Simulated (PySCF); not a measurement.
**C$_{3}$H$_{7}$F$_{3}$GeO: excited-state calculation**

C$_{3}$H$_{7}$F$_{3}$GeO, SMILES CC[O][GeH2][C](F)(F)F, computed with TDDFT wB97X/6-31G*, vertical, gas phase, core orbitals frozen in the response (PySCF 2.14.0).

The geometry comes from this level: GFN2-xTB. It belongs to a series of runs on one base structure; here: wB97X/6-31G*; 3 states; guess huckel.

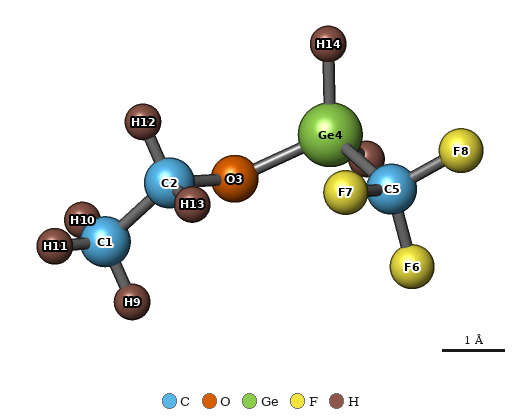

Figure 1. The structure (ball-and-stick view, seen at a tilt; atoms are numbered from 1 in the order of the input). Sticks mark near contacts.

**Key numbers**

```csv
quantity,value
outcome,converged
total energy,−2569.927077 hartree
HOMO,−10.22 eV
LUMO,2.48 eV
dipole moment,1.80 D
mean polarisability,59.68 a.u.
lowest singlet excitation,7.17 eV
hardware,"1 CPU thread, shared host"
wall time,43 s
peak memory,0.71 GiB
```

Settings noted for this run: wB97X/6-31G*; 3 states; guess huckel. Spin–orbit coupling is left out, which matters for the heavy atoms.

**Input file**
```
{"job": {"kind": "uv", "xc": "wB97X", "basis": "6-31G*", "nstates": 3, "ntriplets": 2, "tda": false, "scf": {"guess": "huckel"}}, "charge": 0, "multiplicity": 1}
C     -2.387108    -0.616290     0.643630
C     -1.194123     0.310652     0.483288
O     -0.503367    -0.057279    -0.711036
Ge     1.027360     0.445059    -1.324882
C      2.454971    -0.063386     0.030447
F      2.638249    -1.393394     0.084950
F      2.121519     0.327910     1.277885
F      3.656093     0.480188    -0.222388
H     -2.048740    -1.646859     0.708769
H     -3.048392    -0.522949    -0.213590
H     -2.932677    -0.360683     1.547840
H     -1.529902     1.350422     0.404432
H     -0.531361     0.223938     1.350571
H      1.135466     1.938588    -1.538131
H      1.137598    -0.407926    -2.543697
```

The first line tells a small driver script what to run in PySCF; the rest is the geometry in Å.

Run as:
```bash
OMP_NUM_THREADS=1 python <driver script> task.json out
```

**Log**
```
final grid: 130288 points
cycle   1  E = -2567.9657333951  dE = -1.220e+00  |g| = 3.306e+00  |ddm| = 4.834e+00
cycle   2  E = -2568.1692261288  dE = -2.035e-01  |g| = 3.028e+00  |ddm| = 3.575e+00
cycle   3  E = -2569.9062177404  dE = -1.737e+00  |g| = 3.083e-01  |ddm| = 1.901e+00
cycle   4  E = -2569.9210147278  dE = -1.480e-02  |g| = 1.753e-01  |ddm| = 3.681e-01
cycle   5  E = -2569.9267816030  dE = -5.767e-03  |g| = 3.958e-02  |ddm| = 1.442e-01
cycle   6  E = -2569.9270583629  dE = -2.768e-04  |g| = 6.143e-03  |ddm| = 3.243e-02
cycle   7  E = -2569.9270754423  dE = -1.708e-05  |g| = 2.049e-03  |ddm| = 1.460e-02
cycle   8  E = -2569.9270770581  dE = -1.616e-06  |g| = 6.631e-04  |ddm| = 4.122e-03
cycle   9  E = -2569.9270772128  dE = -1.547e-07  |g| = 2.034e-04  |ddm| = 1.251e-03
cycle  10  E = -2569.9270772241  dE = -1.123e-08  |g| = 9.022e-05  |ddm| = 3.042e-04
cycle  11  E = -2569.9270772260  dE = -1.943e-09  |g| = 2.740e-05  |ddm| = 1.087e-04
cycle  12  E = -2569.9270772263  dE = -3.515e-10  |g| = 9.294e-06  |ddm| = 5.845e-05
converged SCF energy = -2569.9270772263

Static polarisability (au): isotropic 59.684, principal 54.457 56.724 67.870

Singlet excitations
state   eV       nm        f      main configurations
  1   7.1667    173.0   0.00110   H->L 0.92
  2   7.9455    156.0   0.02309   H-1->L 0.88
  3   8.6575    143.2   0.05406   H->L+1 0.78, H-1->L+1 0.11

Triplet excitations (Tamm-Dancoff, eV): 6.7653 7.4278
```

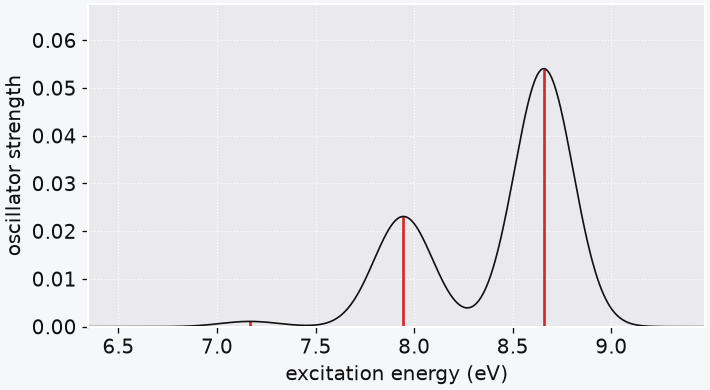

Figure 2. Computed excitations as sticks (degenerate states added up, dark ones marked on the axis), with a Gaussian envelope of 0.35 eV full width at half maximum, scaled to the tallest. Of the 3 states the lowest lies at 7.17 eV (f = 0.001); the strongest line is at 8.66 eV, or 143 nm (f = 0.054).

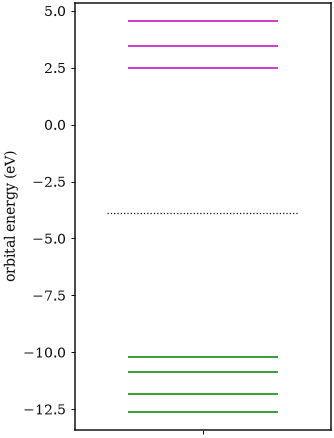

Figure 3. Orbital energies near the frontier; the dotted line parts filled from empty levels, and levels within 0.02 eV of each other stand side by side. Highest filled −10.22 eV, lowest empty 2.48 eV, 12.70 eV apart.

Hardware used: one thread of Arm Neoverse N1. The machine was shared with other jobs.
